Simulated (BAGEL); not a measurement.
# doublet [N2]+: levels of theory compared

We compute a comparison of 6 runs (UHF/3-21G, ROHF/6-31G*, UHF/6-31G*, ROHF/def2-TZVPPD, CASPT2(9,8)/6-31G*, FCI/STO-3G) of doublet [N2]+. 

Program for the calculation: BAGEL 1.2.2.

## 1. The structure to begin with

[N2]+ has 2 atoms, charge +1, and is taken as a doublet. SMILES of the parent species: `N#N`. Geometry: relaxed at PBE0-D4/def2-TZVP. That shape belongs to the parent species and isn't relaxed for this state.

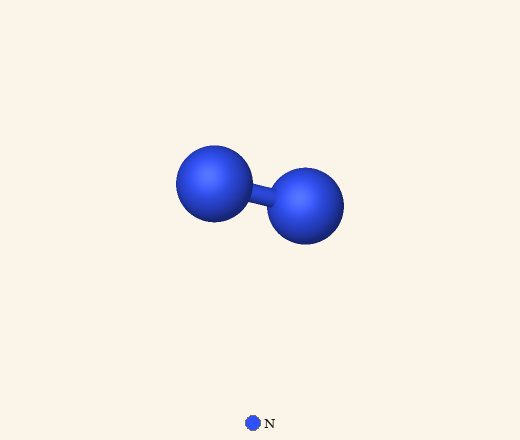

Viewed from a chosen angle; nitrogen blue.

## 2. A single-point energy at UHF/3-21G (density fitting with qzvpp-jkfit) (run 1)

File job.json:

```json
{ "bagel": [

{
  "title": "molecule",
  "basis": "3-21g",
  "df_basis": "qzvpp-jkfit",
  "angstrom": "true",
  "geometry": [
    { "atom": "N", "xyz": [    0.465500,   -0.150300,    0.239800 ] },
    { "atom": "N", "xyz": [   -0.465500,    0.150300,   -0.239800 ] }
  ]
},
{ "title": "uhf", "charge": 1, "nopen": 1 },
{ "title": "print", "file": "orbitals.molden", "orbitals": "true" }

]}
```

Launch:

```console
$ BAGEL_NUM_THREADS=1 BAGEL job.json > job.out
```

Output:

```text
* using 1 threads per process

  ===============================================================
  ===============================================================

  *** Geometry ***

  { "atom" : "N", "xyz" : [      0.879668,     -0.284026,      0.453156 ] },
  { "atom" : "N", "xyz" : [     -0.879668,      0.284026,     -0.453156 ] },

  Number of auxiliary basis functions:      154

  Since a DF basis is specified, we compute 2- and 3-index integrals:
    o Being stored without compression. Storage requirement is 0.000 GB

  Number of basis functions:       18
  Number of electrons      :       14

    * METHOD: MOLECULE                             0.01

  *** Open-shell HF ***

  === Nuclear Repulsion ===
    23.7983417694

      * DIIS with orbital gradients will be used.

  === UHF iteration (3-21g) ===
      0       -107.69053124          0.05460988           0.00
      1       -107.72614221          0.00918928           0.00
      2       -107.72790967          0.00223197           0.00
      3       -107.72807335          0.00078223           0.00
      4       -107.72809810          0.00005905           0.00
      5       -107.72809819          0.00000728           0.00
      6       -107.72809820          0.00000086           0.00
      7       -107.72809820          0.00000012           0.00
      8       -107.72809820          0.00000002           0.00
      9       -107.72809820          0.00000000           0.00
    * SCF iteration converged.

    * S^2 (UHF) is 0.7632

    * Permanent dipole moment:
           (   -0.000000,     0.000000,    -0.000000) a.u.

    * METHOD: UHF                                  0.02

    * METHOD: PRINT                                0.00

  ===============================================================
```

It took 0.2 s on 1 thread of AMD EPYC 9R45 (Zen 5), shared host.

## 3. A single-point energy at ROHF/6-31G(d) (density fitting with qzvpp-jkfit, spherical functions) (run 2)

File hf.json:

```json
{ "bagel": [

{
  "title": "molecule",
  "basis": "6-31gs.json",
  "df_basis": "qzvpp-jkfit",
  "angstrom": true,
  "geometry": [
    { "atom": "N", "xyz": [       0.465500,      -0.150300,       0.239800 ] },
    { "atom": "N", "xyz": [      -0.465500,       0.150300,      -0.239800 ] }
  ]
},

{ "title": "rohf", "charge": 1, "nopen": 1 },

{ "title": "print", "file": "orbitals.molden", "orbitals": true }

]}
```

The basis set 6-31G* is read from a file made from the Basis Set Exchange's data (not shown).

Launch:

```console
$ BAGEL_NUM_THREADS=1 BAGEL hf.json > hf.out
```

Output:

```text
* using 1 threads per process

  ===============================================================
  ===============================================================

  *** Geometry ***

  { "atom" : "N", "xyz" : [      0.879668,     -0.284026,      0.453156 ] },
  { "atom" : "N", "xyz" : [     -0.879668,      0.284026,     -0.453156 ] },

  Number of auxiliary basis functions:      154

  Since a DF basis is specified, we compute 2- and 3-index integrals:
    o Being stored without compression. Storage requirement is 0.001 GB

  Number of basis functions:       28
  Number of electrons      :       14

    * METHOD: MOLECULE                             0.01

  *** Open-shell HF ***

  === Nuclear Repulsion ===
    23.7983417694

      * DIIS with orbital gradients will be used.

  === ROHF iteration (6-31gs.json) ===
      0       -108.33695363          0.02993734           0.00
      1       -108.35503759          0.00578538           0.00
      2       -108.35580836          0.00151603           0.00
      3       -108.35587132          0.00043266           0.00
      4       -108.35587994          0.00006259           0.00
      5       -108.35588495          0.00000737           0.00
      6       -108.35588502          0.00000075           0.00
      7       -108.35588497          0.00000010           0.00
      8       -108.35588496          0.00000002           0.00
      9       -108.35588496          0.00000000           0.00
    * SCF iteration converged.

    * S^2 (ROHF) is 0.7500

    * Permanent dipole moment:
           (   -0.000000,     0.000000,    -0.000000) a.u.

    * METHOD: ROHF                                 0.02

    * METHOD: PRINT                                0.00

  ===============================================================
```

It took 0.2 s on 1 thread of AMD EPYC 9R45 (Zen 5), shared host.

Runs 3 to 5 aren't shown in full; the table further down has their settings and results.

## 4. A single-point energy at FCI/STO-3G (density fitting with qzvpp-jkfit) (run 6)

File input.json:

```json
{ "bagel" : [

{
  "title" : "molecule",
  "basis" : "sto-3g",
  "df_basis" : "qzvpp-jkfit",
  "angstrom" : "true",
  "geometry" : [
    { "atom" : "N", "xyz" : [       0.465500,      -0.150300,       0.239800 ] },
    { "atom" : "N", "xyz" : [      -0.465500,       0.150300,      -0.239800 ] }
  ]
},

{
  "title" : "hf",
  "charge" : 2
},

{
  "title" : "fci",
  "nstate" : 1,
  "charge" : 1,
  "ncore" : 2,
  "nspin" : 1
}

]}
```

Launch:

```console
$ BAGEL_NUM_THREADS=1 BAGEL input.json > input.out
```

Output:

```text
* using 1 threads per process

  ===============================================================
  ===============================================================

  *** Geometry ***

  { "atom" : "N", "xyz" : [      0.879668,     -0.284026,      0.453156 ] },
  { "atom" : "N", "xyz" : [     -0.879668,      0.284026,     -0.453156 ] },

  Number of auxiliary basis functions:      154

  Since a DF basis is specified, we compute 2- and 3-index integrals:
    o Being stored without compression. Storage requirement is 0.000 GB

[... 20 lines left out ...]
    * SCF iteration converged.
[... 1 line left out ...]
    * Permanent dipole moment:
[... 31 lines left out ...]
     * ci vector, state   0, <S^2> = 0.7500
       2222a...    -0.9335367519
       22.2a2..    -0.1221251556
       222.a.2.    -0.1221251556
       2ab22a..    -0.1205222555
       2a2b2.a.    -0.1205222555
       2ba22a..    -0.0728669970
       2b2a2.a.    -0.0728669970
       22ababa.    -0.0718998873
       22baaab.    -0.0718998873
       2.22a2..    -0.0661157682
       2.22a.2.    -0.0661157682
       2b22a..a    -0.0588665849
       2a22b..a    -0.0530227364

    * METHOD: FCI                                  0.01

  ===============================================================
```

It took 0.2 s on 1 thread of AMD EPYC 9R45 (Zen 5), shared host.

## 5. All runs side by side

| run | level | SCF iteration cap | active rule | number of roots | energy (Eh) | ⟨S²⟩ | wall time |
| --- | --- | --- | --- | --- | --- | --- | --- |
| 1 | UHF/3-21G (density fitting with qzvpp-jkfit) | – | – | – | -107.728098 | 0.763 | 0.2 s |
| 2 | ROHF/6-31G* (density fitting with qzvpp-jkfit, spherical functions) | – | – | – | -108.355885 | 0.750 | 0.2 s |
| 3 | UHF/6-31G* (density fitting with qzvpp-jkfit, spherical functions) | – | – | – | -108.365366 | 0.765 | 0.2 s |
| 4 | ROHF/def2-TZVPPD (density fitting with qzvpp-jkfit) | – | – | – | -108.403610 | 0.750 | 0.26 s |
| 5 | CASPT2(9,8)/6-31G* (density fitting with qzvpp-jkfit, spherical functions) | 200 | valence | 1 | -108.692423 | – | 4.5 s |
| 6 | FCI/STO-3G (density fitting with qzvpp-jkfit) | – | – | 1 | -107.157552 | – | 0.2 s |

## 6. Outcome

| quantity | value |
| --- | --- |
| run 6: total energy | -107.15755 Eh |

What this shows: All runs together took 5.6 s, the longest 4.5 s.
